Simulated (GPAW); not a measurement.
# STM contrast on Ta2NOS MXene monolayer

Aim: Tersoff-Hamann images of Ta2NOS MXene monolayer at several biases.

Main program and level: GPAW 26.7.0; GPAW, PAW setups; layer in a repeated cell with vacuum, relaxation of atoms and in-plane cell, in the first sound run; inputs show where later runs differ.

### 1. The starting structure

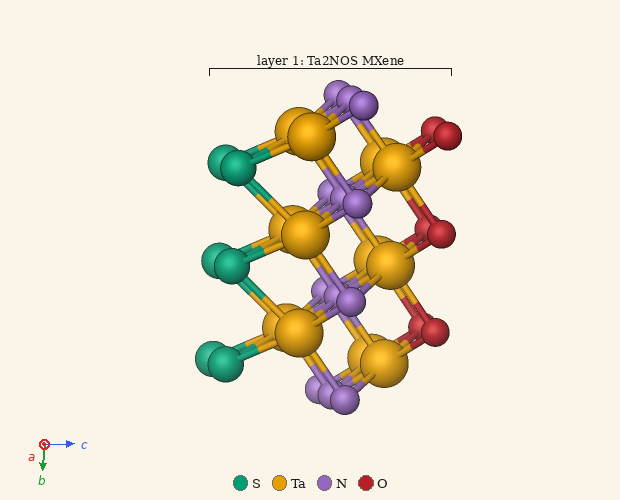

The starting structure, seen from the side, with the c axis across the page (sulfur teal, tantalum orange, nitrogen purple, oxygen red). 2×3×1 cells are drawn. Some periodic images of atoms are drawn too.

The cell holds 5 atoms: 1 S, 2 Ta, 1 N and 1 O. Cell: a = 3.155 Å, b = 3.155 Å, c = 23.533 Å, α = 90.0°, β = 90.0°, γ = 120.0°. Vacuum lies along c.

### 2. Relaxing the atoms

Forces are removed first; all later runs use this geometry.

The input, run.py:

```python
import json
import numpy as np
from ase import Atoms
from ase.filters import FrechetCellFilter
from ase.optimize import BFGS
from gpaw import GPAW, PW

slab = Atoms(
    ['S', 'Ta', 'N', 'Ta', 'O'],
    positions=[
        [-0.00000, 1.82130, 9.00000],
        [1.57729, 0.91065, 10.82737],
        [0.00000, 0.00000, 12.07208],
        [-0.00000, 1.82130, 13.31679],
        [1.57729, 0.91065, 14.53293]],
    cell=[[3.15458, 0.0, 0.0], [-1.57729, 2.73195, 0.0], [0.0, 0.0, 23.5329]],
    pbc=[True, True, True])

slab.calc = GPAW(mode=PW(600), xc='PBE', kpts={'size': (12, 12, 1), 'gamma': True},
                 occupations={'name': 'fermi-dirac', 'width': 0.05}, nbands='160%',
                 convergence={'density': 1e-05}, maxiter=200,
                 symmetry={'tolerance': 1e-3}, txt='slab.txt')
result = {}
# The in-plane cell is free; stress needs a cell that repeats along all three vectors
path = []
opt = BFGS(FrechetCellFilter(slab, mask=[1, 1, 0, 0, 0, 1]), maxstep=0.2)
opt.attach(lambda: path.append((slab.get_potential_energy(), slab.positions.tolist(), slab.get_forces().tolist())))
result['relaxed'] = bool(opt.run(fmax=0.02, steps=45))
result['path'] = path
result['cell'] = slab.cell.tolist()
print('in-plane lattice', slab.cell.cellpar().round(4)[[0, 1, 5]])
energy = slab.get_potential_energy()
fermi = slab.calc.get_fermi_level()
v = slab.calc.get_electrostatic_potential().mean((0, 1)) - fermi
n = slab.calc.get_pseudo_density().mean((0, 1))
L = slab.cell[2, 2]
z = np.arange(len(v)) * L / len(v)
low, high = slab.positions[:, 2].min(), slab.positions[:, 2].max()
below, above = np.interp([low - 6.8, high + 6.8], z, v)
slopes = [np.interp(x, z, np.gradient(v, z)) for x in (low - 6.8, high + 6.8)]
eps = np.array([[slab.calc.get_eigenvalues(k, s) for k in range(len(slab.calc.get_ibz_k_points()))]
                for s in range(slab.calc.get_number_of_spins())]) - fermi
top, bottom = eps[eps < 0].max(), eps[eps > 0].min()
dipole = slab.get_dipole_moment()[2]
print(f'energy {energy:.4f} eV, Fermi level {fermi:.4f} eV, dipole {dipole:.5f} e A')
print(f'potential 6.8 A off the faces, from the Fermi level: lower {below:.4f} eV, upper {above:.4f} eV')
print(f'slope of the potential there: lower {slopes[0]:.5f}, upper {slopes[1]:.5f} eV/A')
print(f'nearest levels on the mesh: {top:.4f} and {bottom:.4f} eV')
print('magnetic moment', round(slab.get_magnetic_moment(), 3))
result.update(energy=energy, fermi=fermi, dipole=dipole, below=below, above=above, slopes=slopes, edges=[top, bottom],
              z=z.tolist(), v=v.tolist(), n=n.tolist(), positions=slab.positions.tolist(),
              forces=slab.get_forces(apply_constraint=False).tolist(), moments=slab.get_magnetic_moments().tolist())
json.dump(result, open('result.json', 'w'))
```

Command:

```console
$ OMP_NUM_THREADS=1 OPENBLAS_NUM_THREADS=1 python run.py
```

What it wrote:

```text
Step          Energy          fmax
BFGS:    0      -43.709128        2.343981
BFGS:    1      -43.874289        1.744958
BFGS:    2      -44.047496        1.313298
BFGS:    3      -44.088300        1.068675
BFGS:    4      -44.158395        0.897078
BFGS:    5      -44.179145        0.405007
BFGS:    6      -44.198389        0.338344
BFGS:    7      -44.244881        0.370580
BFGS:    8      -44.256144        0.237876
BFGS:    9      -44.262530        0.071831
BFGS:   10      -44.263122        0.043866
BFGS:   11      -44.263386        0.027114
BFGS:   12      -44.263730        0.017723
in-plane lattice [  3.1887   3.1888 120.    ]
energy -44.2584 eV, Fermi level 0.0912 eV, dipole -0.00008 e A
potential 6.8 A off the faces, from the Fermi level: lower 5.0397 eV, upper 5.0393 eV
slope of the potential there: lower -0.00033, upper 0.00024 eV/A
nearest levels on the mesh: -0.0289 and 0.0540 eV
magnetic moment 0.0
```

Wall time 23 min (1 thread of Arm Neoverse V1, shared host); peak memory 0.67 GiB.

Numbers from this step:

| Property | Result |
| --- | --- |
| dipole along the normal | -7.66e-5 e·Å |
| levels nearest the Fermi level on the mesh | -0.02885, 0.05402 eV from the Fermi level |

The electrostatic potential energy of an electron (without an applied field's), less the Fermi level, planar mean oscillates, so the rows of the table below give means over windows of 2.5 Å about each position, cut where the curve ends. Its maxima inside the range that stand out by 2 % of the span (Å: eV): 9.9: -6.25, 11.7: -9.29, 12.5: -11.9, 14.0: -11.9. Its minima: 9.2: -19.1, 10.9: -23.9, 12.1: -15.2, 13.2: -24.6, 14.2: -12.7.

Electrostatic potential energy of an electron (without an applied field's), less the Fermi level, planar mean against z; means over each step:

| z (Å) | electrostatic potential energy of an electron (without an applied field's), less the Fermi level, planar mean (eV) |
| --- | --- |
| 0.0 | 5.04 |
| 2.5 | 5.04 |
| 5.0 | 5.04 |
| 7.5 | 3.69 |
| 10.0 | -14.6 |
| 12.5 | -15.9 |
| 15.0 | -1.36 |
| 17.5 | 5.03 |
| 20.0 | 5.04 |
| 22.5 | 5.04 |

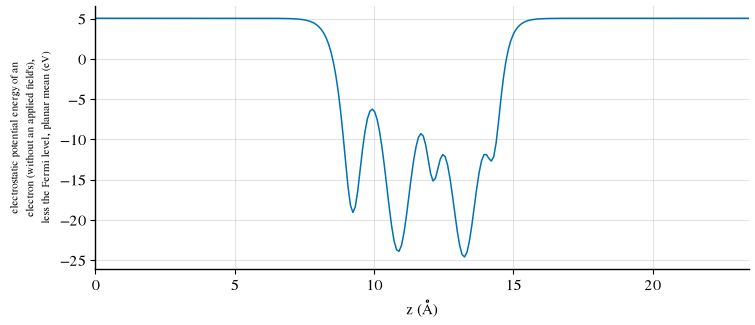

Electrostatic potential energy of an electron (without an applied field's), less the Fermi level, planar mean, plotted against z.

The pseudo valence density, planar mean oscillates, so the rows of the table below give means over windows of 1 Å about each position, cut where the curve ends. Its maxima inside the range that stand out by 2 % of the span (Å: e/Å³): 9.6: 0.508, 10.8: 1.31, 12.2: 0.767, 13.2: 1.35, 14.3: 0.896. Its minima: 9.9: 0.467, 11.5: 0.614, 12.6: 0.711, 13.8: 0.782.

The pseudo valence density, planar mean by z; means over each step:

| z (Å) | pseudo valence density, planar mean (e/Å³) |
| --- | --- |
| 5 | 7.5e-6 |
| 6 | 1.5e-4 |
| 7 | 0.00346 |
| 8 | 0.0811 |
| 9 | 0.387 |
| 10 | 0.541 |
| 11 | 1.03 |
| 12 | 0.708 |
| 13 | 1.04 |
| 14 | 0.854 |
| 15 | 0.240 |
| 16 | 0.00644 |
| 17 | 1.9e-4 |
| 18 | 7.1e-6 |

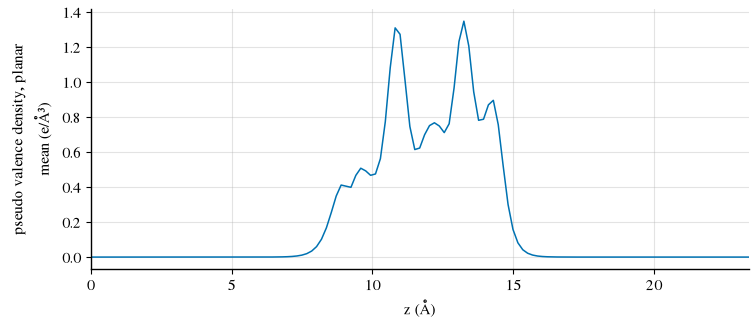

Pseudo valence density, planar mean against z.

The relaxation lowered the energy of the cell by 0.556 eV (energies extrapolated to zero smearing; the optimiser's log prints free energies). The largest force left on a free atom is 0.018 eV/Å.

### 3. Plane waves, PBE

With the geometry fixed, the planar mean of the potential gives the vacuum level on each side.

This step: GPAW, PAW setups; slab in vacuum (GPAW 26.7.0).

The cell differs from the one that the last finished run ended in (c 23.533 → 23.057 Å).

The input, run.py:

```python
import json
import numpy as np
from ase import Atoms
from ase.dft.stm import STM
from gpaw import GPAW, PW

slab = Atoms(
    ['S', 'Ta', 'N', 'Ta', 'O'],
    positions=[
        [-0.00000, 1.84103, 9.00000],
        [1.59437, 0.92051, 10.63163],
        [0.00000, 0.00000, 11.88325],
        [-0.00000, 1.84103, 13.00102],
        [1.59437, 0.92051, 14.05696]],
    cell=[[3.18875, 0.0, 0.0], [-1.59437, 2.76154, 0.0], [0.0, 0.0, 23.057]],
    pbc=[True, True, False])

slab.calc = GPAW(mode=PW(500), xc='PBE', kpts={'size': (12, 12, 1), 'gamma': True},
                 occupations={'name': 'fermi-dirac', 'width': 0.05}, nbands='160%',
                 convergence={'density': 1e-05}, maxiter=200,
                 poissonsolver={'dipolelayer': 'xy'},
                 symmetry={'tolerance': 1e-3}, txt='slab.txt')
result = {}
energy = slab.get_potential_energy()
fermi = slab.calc.get_fermi_level()
v = slab.calc.get_electrostatic_potential().mean((0, 1)) - fermi
n = slab.calc.get_pseudo_density().mean((0, 1))
L = slab.cell[2, 2]
z = np.arange(len(v)) * L / len(v)
low, high = slab.positions[:, 2].min(), slab.positions[:, 2].max()
below, above = np.interp([low - 6.8, high + 6.8], z, v)
slopes = [np.interp(x, z, np.gradient(v, z)) for x in (low - 6.8, high + 6.8)]
eps = np.array([[slab.calc.get_eigenvalues(k, s) for k in range(len(slab.calc.get_ibz_k_points()))]
                for s in range(slab.calc.get_number_of_spins())]) - fermi
top, bottom = eps[eps < 0].max(), eps[eps > 0].min()
dipole = slab.get_dipole_moment()[2]
print(f'energy {energy:.4f} eV, Fermi level {fermi:.4f} eV, dipole {dipole:.5f} e A')
print(f'potential 6.8 A off the faces, from the Fermi level: lower {below:.4f} eV, upper {above:.4f} eV')
print(f'slope of the potential there: lower {slopes[0]:.5f}, upper {slopes[1]:.5f} eV/A')
print(f'nearest levels on the mesh: {top:.4f} and {bottom:.4f} eV')
print('magnetic moment', round(slab.get_magnetic_moment(), 3))
result.update(energy=energy, fermi=fermi, dipole=dipole, below=below, above=above, slopes=slopes, edges=[top, bottom],
              z=z.tolist(), v=v.tolist(), n=n.tolist(), positions=slab.positions.tolist(),
              forces=slab.get_forces(apply_constraint=False).tolist(), moments=slab.get_magnetic_moments().tolist())

# Images need the states of the whole zone, up to time reversal
slab.calc = slab.calc.fixed_density(symmetry={'point_group': False}, txt='states.txt', nbands='250%',
                                    convergence={'bands': 'CBM+1.3'})
stm = STM(slab)
result['stm'] = []
for bias in [-1.0, 1.0]:
    height = high + 4.0
    current = stm.get_averaged_current(bias, height)
    x, y, h = stm.scan(bias, current)
    i, f = divmod(height / L * stm.ldos.shape[2], 1)
    I = abs((1 - f) * stm.ldos[:, :, int(i)] + f * stm.ldos[:, :, int(i) + 1])
    print(f'bias {bias} V: mean current at 4.0 A {current:.4e}, corrugation {np.ptp(h):.4f} A')
    result['stm'].append(dict(bias=bias, current=current, h=(h - high).tolist(), I=I.tolist()))
json.dump(result, open('result.json', 'w'))
```

What it wrote:

```text
energy -43.4812 eV, Fermi level 0.2011 eV, dipole 0.00004 e A
potential 6.8 A off the faces, from the Fermi level: lower 5.0423 eV, upper 5.0349 eV
slope of the potential there: lower -0.00064, upper 0.00026 eV/A
nearest levels on the mesh: -0.0294 and 0.0556 eV
magnetic moment 0.0
bias -1.0 V: mean current at 4.0 A 1.7856e-07, corrugation 0.2853 A
bias 1.0 V: mean current at 4.0 A 4.1402e-07, corrugation 0.1671 A
```

Wall time 7.6 min (1 thread); peak memory 0.78 GiB.

Numbers from this step:

- dipole along the normal: 3.71e-5 e·Å
- levels nearest the Fermi level on the mesh: -0.02941, 0.05556 eV from the Fermi level
- upper work function: 5.035 eV
- lower work function: 5.042 eV
- corrugation -1: 0.2853 Å
- corrugation 1: 0.1671 Å

The electrostatic potential energy of an electron (without an applied field's), less the Fermi level, planar mean oscillates, so the rows of the table below give means over windows of 2 Å about each position, cut where the curve ends. Its maxima inside the range that stand out by 2 % of the span (Å: eV): 9.7: -6.25, 11.4: -9.33, 12.2: -12.0, 13.7: -11.8. Its minima: 9.0: -19.0, 10.7: -23.9, 11.9: -15.2, 13.0: -24.6, 13.9: -12.6.

Table of electrostatic potential energy of an electron (without an applied field's), less the Fermi level, planar mean by z; means over each step:

| z (Å) | electrostatic potential energy of an electron (without an applied field's), less the Fermi level, planar mean (eV) |
| --- | --- |
| 0 | 5.04 |
| 2 | 5.04 |
| 4 | 5.04 |
| 6 | 5.02 |
| 8 | -0.990 |
| 10 | -15.0 |
| 12 | -14.7 |
| 14 | -9.43 |
| 16 | 4.91 |
| 18 | 5.03 |
| 20 | 5.03 |
| 22 | 5.04 |

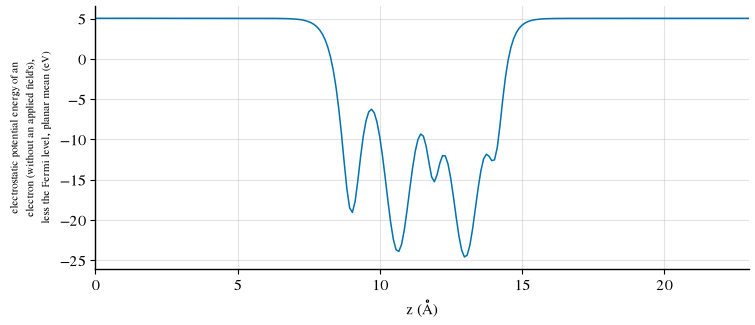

Electrostatic potential energy of an electron (without an applied field's), less the Fermi level, planar mean, plotted against z.

The pseudo valence density, planar mean oscillates, so the rows of the table below give means over windows of 2 Å about each position, cut where the curve ends. Its maxima inside the range that stand out by 2 % of the span (Å: e/Å³): 9.4: 0.506, 10.6: 1.31, 11.9: 0.762, 13.1: 1.33, 14.0: 0.900. Its minima: 9.8: 0.465, 11.3: 0.604, 12.3: 0.715, 13.6: 0.771.

Pseudo valence density, planar mean against z; means over each step:

| z (Å) | pseudo valence density, planar mean (e/Å³) |
| --- | --- |
| 4 | 2.2e-6 |
| 6 | 8.2e-4 |
| 8 | 0.175 |
| 10 | 0.743 |
| 12 | 0.811 |
| 14 | 0.702 |
| 16 | 0.00885 |
| 18 | 9.8e-6 |

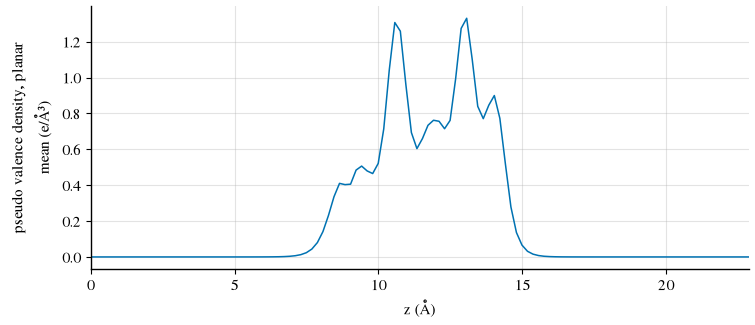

Pseudo valence density, planar mean against z.

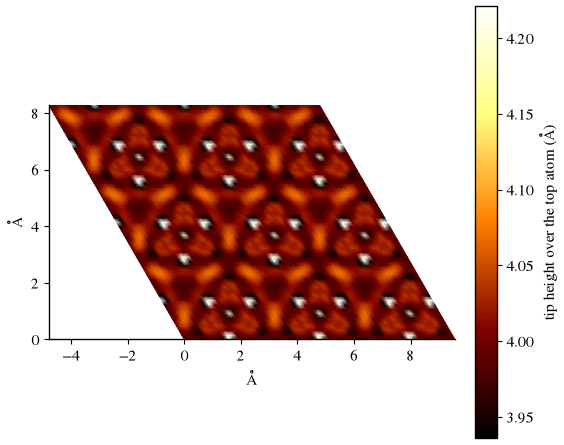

Tip height over the top atom over a1 and a2. Sample bias -1 V, constant current at the mean current 4.0 Å over the top atom. The cell is repeated, with its origin at the lower left corner.

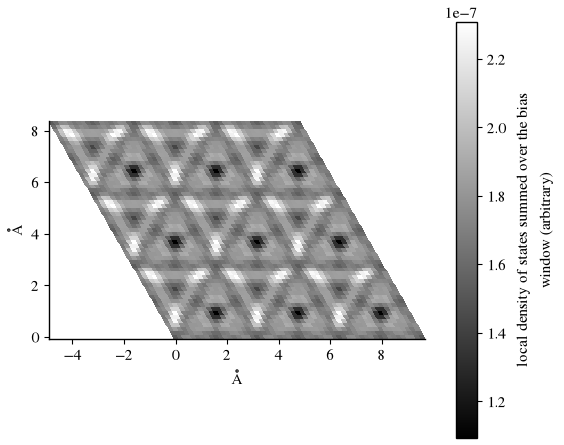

Local density of states summed over the bias window over a1 and a2. Sample bias -1 V, constant height 4.0 Å over the top atom. The cell is repeated, with its origin at the lower left corner.

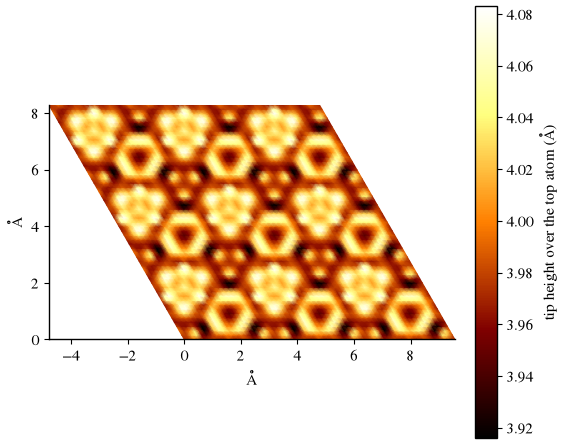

Tip height over the top atom over a1 and a2. Sample bias 1 V, constant current at the mean current 4.0 Å over the top atom. The cell is repeated, with its origin at the lower left corner.

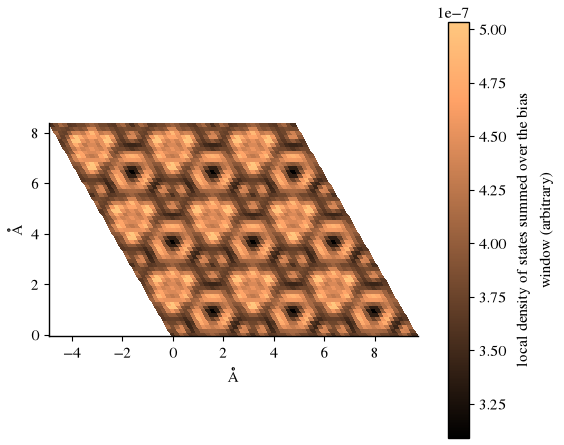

Local density of states summed over the bias window over a1 and a2. Sample bias 1 V, constant height 4.0 Å over the top atom. The cell is repeated, with its origin at the lower left corner.

The potential is flat to 6.4e-4 eV/Å where it is read, so the vacuum is wide enough.

### 4. Results

```json
{
 "work function, upper and lower face": "5.035 and 5.042 eV",
 "dipole along the normal": "3.7e-5 e Å, near the numerical noise",
 "corrugation at -1 V": "0.285 Å as printed, 0.039 Å or less without short-wave noise",
 "corrugation at 1 V": "0.167 Å as printed, 0.081 Å or less without short-wave noise"
}
```

What this shows: At -1 V and 1 V GPAW's map carries short-wave noise, which can't be real at this height: without waves under 1.5 Å it spans 0.039 Å against 0.29 Å printed and 0.081 Å against 0.17 Å printed. The reading below uses the filtered value, which may still be too high. The corrugation at constant current is largest at 1 V, where the tip height varies by 0.081 Å over the cell. Negative sample bias images filled states, positive bias empty ones. The images are of Tersoff-Hamann type: an s-wave tip, no tip-sample forces, heights closer than in a microscope. The cell holds an odd number of electrons, so without spin polarisation it must come out metallic and without a moment, whatever its true state. The layer's cell and atoms come from the relaxation; spin-orbit coupling and temperature are left out.

[Logs are printed without paths, hosts, clocks, repeated set-up lines and the standing remarks that a program may print on its own settings, such as how far it seeks lower states.]

[Hosts, paths, dates, database ids (printed as entryN), source tags and the programs' standing remarks are cut or masked in the printed files.]
